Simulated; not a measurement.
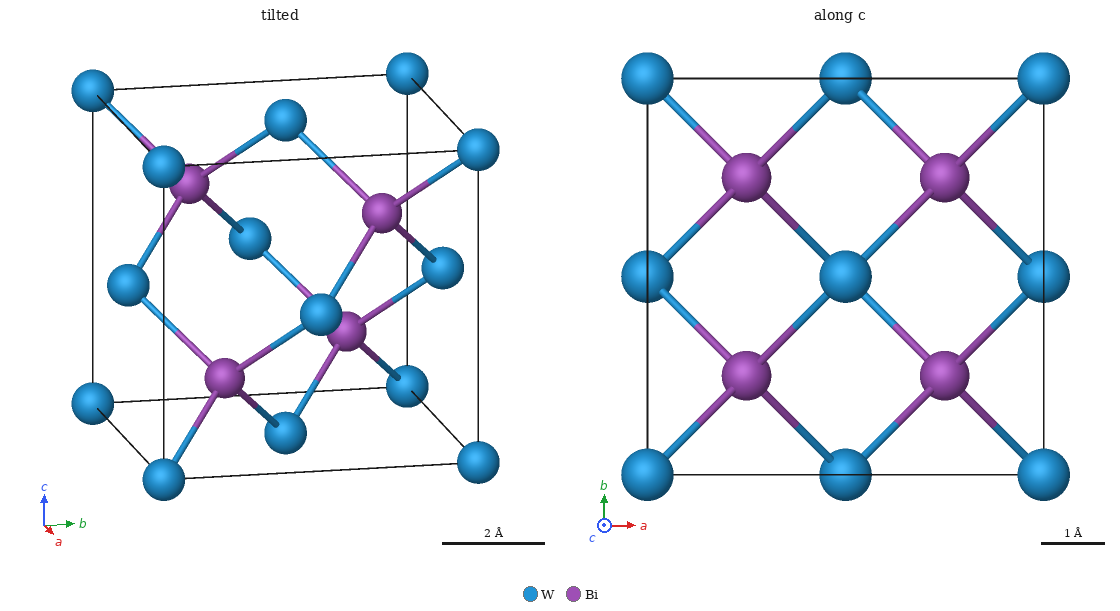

Ball-and-stick representation of a periodic structure, projected slightly off an axis and along the c axis. Thin lines show the conventional unit cell, with boundary atoms drawn in all their periodic places.

BiW, zinc blende (sphalerite type), space group F-43m (No. 216), a = 6.337 Å, b = 6.337 Å, c = 6.337 Å, α = 90.00°, β = 90.00°, γ = 90.00°. The model was built from a structure type filled with these elements by a generator (whether the compound takes this form wasn't checked). Earlier steps of the study, as a rule a relaxation of our own, may have changed the cell and positions, so they can lie some per cent off the listed ones. It went into a calculation with the program.

This one geometry was computed with an electronic-structure code (DFT, plane waves, PAW) at five levels of theory: PBEsol, PBE, LDA, r2SCAN and PBE with spin-orbit coupling.

Which level gives the highest pressure at this volume, and what does that say about its equilibrium volume?

Highest: PBE (0.0 GPa) and PBE with spin-orbit coupling (0.4 GPa), which points to the largest equilibrium volume. Lowest, with the smallest volume: LDA (-4.8 GPa). Levels within 0.5 GPa of each other can't be told apart.

How does the band gap change with the level of theory?

All levels give a metal.

Collect the results in a table.

| level | cutoff (eV) | k-mesh of the run's cell | gap (eV) | pressure (GPa) |
| --- | --- | --- | --- | --- |
| PBEsol | 420 | 10×10×10 | metal | -3.1 |
| PBE | 420 | 10×10×10 | metal | 0.0 |
| LDA | 420 | 10×10×10 | metal | -4.8 |
| r2SCAN | 500 | 10×10×10 | metal | -1.8 |
| PBE with spin-orbit coupling | 420 | 10×10×10 | metal | 0.4 |

Gaps are taken on the k-mesh, the band path or extra points of each run.

Wall-clock times with 2 atoms in the input: LDA single point, 3 s; PBEsol single point, 3 s; r2SCAN single point, 8.5 s; PBE single point with spin-orbit coupling, 18 s; PBE single point, 21 s. They ran on 2 threads of Arm Neoverse V2. Launch command: `dft run input.yaml --threads 2 --pin off --max-ram 2662MiB --backend cpu --events-out ev --progress --plain --runs-dir out`. Each time covers all that its run computed. The hosts were shared, and the program was a development build.
